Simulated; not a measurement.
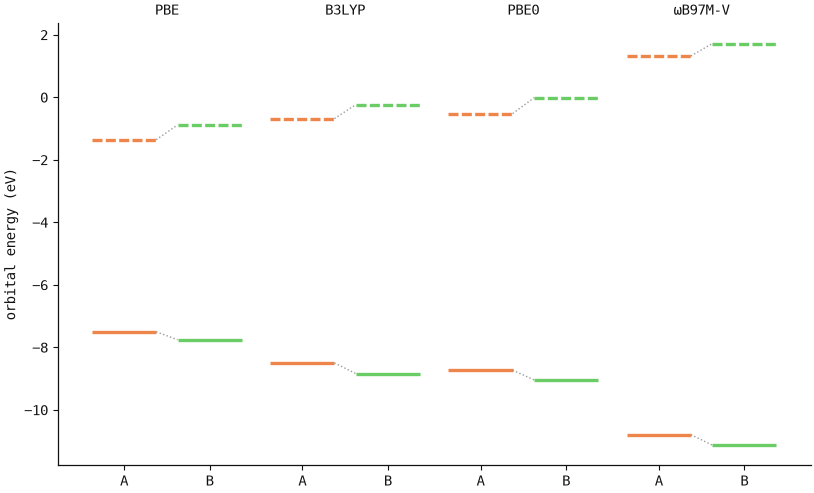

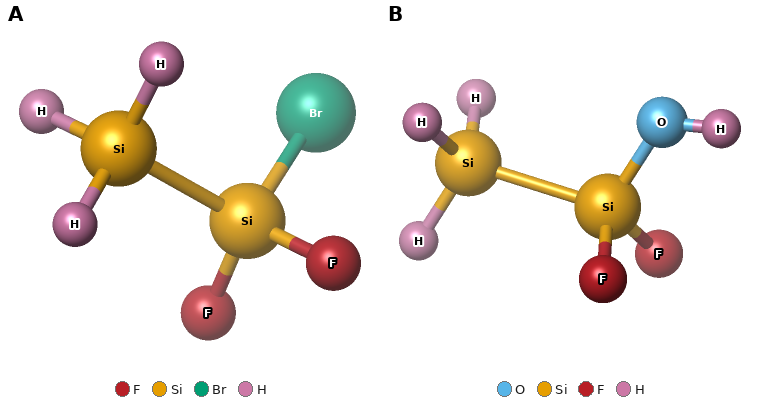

One change: A, Si₂H₃BrF₂ (SMILES F[Si](F)([SiH3])Br), becomes B, Si₂H₄OF₂ (SMILES O[Si](F)(F)[SiH3]). Br on Si is replaced by OH. HOMO (solid) and LUMO (dashed) computed in def2-TZVPP at PBE0-D4/def2-TZVP geometries, both minima by their frequencies, gas phase. Empty levels above zero depend strongly on the basis.

**What does the change do to HOMO and LUMO?**

PBE: the HOMO falls by 0.26 eV, the LUMO rises by 0.47 eV, and the separation goes from 6.14 to 6.87 eV. B3LYP: the HOMO falls by 0.34 eV, the LUMO rises by 0.45 eV, and the separation goes from 7.82 to 8.60 eV. PBE0: the HOMO falls by 0.31 eV, the LUMO rises by 0.51 eV, and the separation goes from 8.21 to 9.03 eV. ωB97M-V: the HOMO falls by 0.34 eV, the LUMO rises by 0.40 eV, and the separation goes from 12.11 to 12.85 eV.

**Do the functionals agree on the effect?**

They agree on the direction for both levels; the HOMO shift lies between −0.34 and −0.26 eV and the LUMO shift between 0.40 and 0.51 eV, while the separations themselves differ by up to 6.0 eV between functionals.
